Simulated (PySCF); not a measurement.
# NMR shielding calculation, with input and output: C₃H₇GeNO₂

- system: C₃H₇GeNO₂, SMILES COC[O][GeH2][C]#N
- method: GIAO PBE0/pcSseg-1 NMR shielding, non-relativistic, IEF-PCM cyclohexane (PySCF 2.14.0)

The geometry comes from this level: GFN1-xTB. Figures and captions count atoms from 1; the log counts them from 0 in places.

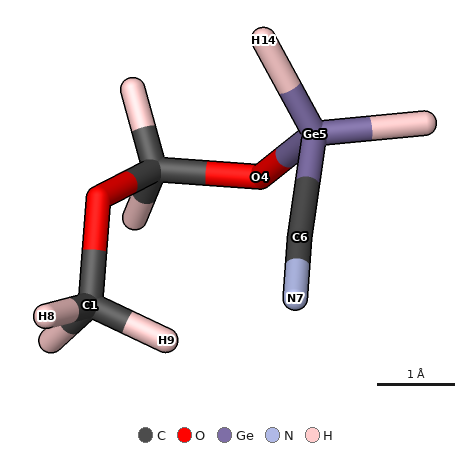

**Figure 1.** The structure (stick view, seen at a tilt; atoms are numbered from 1 in the order of the input). Sticks mark near contacts.

### Input file
```
{"job": {"xc": "PBE0", "basis": "pcSseg-1", "solvent": "cyclohexane", "kind": "nmr", "pop": false}, "charge": 0, "multiplicity": 1}
C      1.473155    -0.993342     0.364565
O      1.141997    -0.061318    -0.646526
C      0.870987     1.232430    -0.185626
O     -0.416140     1.339326     0.365986
Ge    -1.808203     0.566543    -0.450336
C     -1.873926    -1.288036     0.023170
N     -1.987508    -2.402206     0.297594
H      1.648279    -1.951773    -0.125584
H      0.658362    -1.104738     1.093774
H      2.383853    -0.683851     0.894148
H      1.601688     1.531724     0.585486
H      0.974968     1.892162    -1.062108
H     -2.977688     1.240025     0.149679
H     -1.690502     0.682581    -1.922418
```

The first line tells a small driver script what to run in PySCF; the rest is the geometry in Å.

Run on 1 CPU thread, shared host.

Launched with:
```bash
OMP_NUM_THREADS=1 python <driver script> task.json out
```

### What the program printed
```
coarse grid: 55744 points
cycle   1  E = -2399.6527614793  dE =  1.672e-01  |g| = 1.224e+00  |ddm| = 3.444e+00
cycle   2  E = -2399.3322590185  dE =  3.205e-01  |g| = 1.767e+00  |ddm| = 1.726e+00
cycle   3  E = -2399.8100836745  dE = -4.778e-01  |g| = 3.544e-01  |ddm| = 1.248e+00
cycle   4  E = -2399.8318598195  dE = -2.178e-02  |g| = 1.370e-01  |ddm| = 2.412e-01
cycle   5  E = -2399.8350472646  dE = -3.187e-03  |g| = 5.126e-02  |ddm| = 9.163e-02
cycle   6  E = -2399.8355075065  dE = -4.602e-04  |g| = 9.226e-03  |ddm| = 3.454e-02
cycle   7  E = -2399.8355197147  dE = -1.221e-05  |g| = 4.108e-03  |ddm| = 7.336e-03
cycle   8  E = -2399.8355223927  dE = -2.678e-06  |g| = 4.986e-04  |ddm| = 2.553e-03
final grid: 117680 points
cycle   9  E = -2399.8355857192  dE = -9.959e-09  |g| = 6.037e-04  |ddm| = 1.063e-03
cycle  10  E = -2399.8355856268  dE =  9.242e-08  |g| = 9.292e-04  |ddm| = 7.922e-04
cycle  11  E = -2399.8355857743  dE = -1.475e-07  |g| = 1.772e-04  |ddm| = 5.174e-04
cycle  12  E = -2399.8355857806  dE = -6.344e-09  |g| = 3.383e-05  |ddm| = 1.057e-04
cycle  13  E = -2399.8355857809  dE = -2.146e-10  |g| = 5.951e-06  |ddm| = 2.156e-05
```

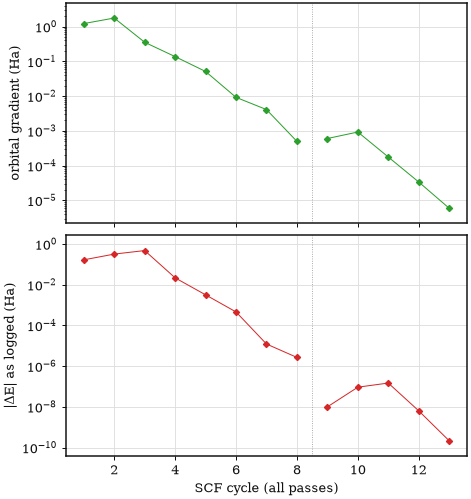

**Figure 2.** Convergence of the self-consistent field: orbital gradient and size of the energy change against the SCF cycle. The dotted line marks the change from a coarse to the final integration grid. The first 8 cycles use a coarse grid, the final grid takes over at cycle 9, and the field converges after 13 cycles in all.

```
converged SCF energy = -2399.8355857809

GIAO shielding tensors (ppm)
atom      isotropic    diamagn.    paramagn.     s11        s22        s33       span
  0 C      126.460     247.580    -121.120     89.680    109.863    179.837     90.157
  1 O      260.817     398.853    -138.036    156.657    300.301    325.493    168.836
  2 C       85.733     241.531    -155.798     61.462     88.193    107.545     46.083
  3 O      265.080     402.341    -137.261    187.619    263.790    343.831    156.212
  4 Ge    1436.317    2754.537   -1318.220   1308.653   1411.272   1589.027    280.373
  5 C       58.678     264.003    -205.324    -60.188    -53.526    289.749    349.938
  6 N      -89.755     338.493    -428.249   -285.137   -281.958    297.829    582.965
  7 H       27.652      30.607      -2.955     24.457     25.068     33.432      8.976
  8 H       27.376      33.391      -6.015     22.796     27.659     31.672      8.876
  9 H       28.259      29.855      -1.597     24.262     26.008     34.506     10.244
 10 H       26.636      29.323      -2.686     22.131     26.169     31.609      9.477
 11 H       26.279      29.004      -2.725     21.174     25.968     31.695     10.522
 12 H       27.004      27.085      -0.080     20.201     21.780     39.032     18.832
 13 H       26.717      28.104      -1.386     20.783     21.399     37.970     17.188
```

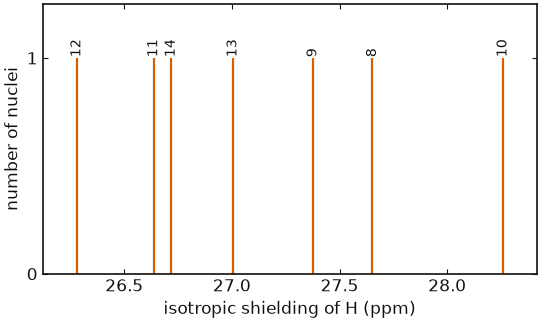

**Figure 3.** Isotropic shieldings of the hydrogen nuclei in this fixed geometry, labelled by atom number; shielding grows to the right, so chemical shift grows to the left. The least shielded is H12 (26.3 ppm), the most shielded H10 (28.3 ppm).

### Summary

- outcome: converged
- total energy: −2399.835586 hartree
- HOMO: −8.16 eV
- LUMO: −0.79 eV
- dipole moment: 3.32 D
- isotropic shielding, C: 58.7 to 126.5 ppm
- isotropic shielding, O: 260.8 to 265.1 ppm
- isotropic shielding, Ge: 1436.3 ppm
- isotropic shielding, N: −89.8 ppm
- isotropic shielding, H: 26.3 to 28.3 ppm
- wall time: 19 s
- peak memory: 0.97 GiB

### Remarks

Spin–orbit coupling is left out, which matters for the heavy atoms.

Hardware used: one thread of Arm Neoverse V2. The machine was shared with other jobs.
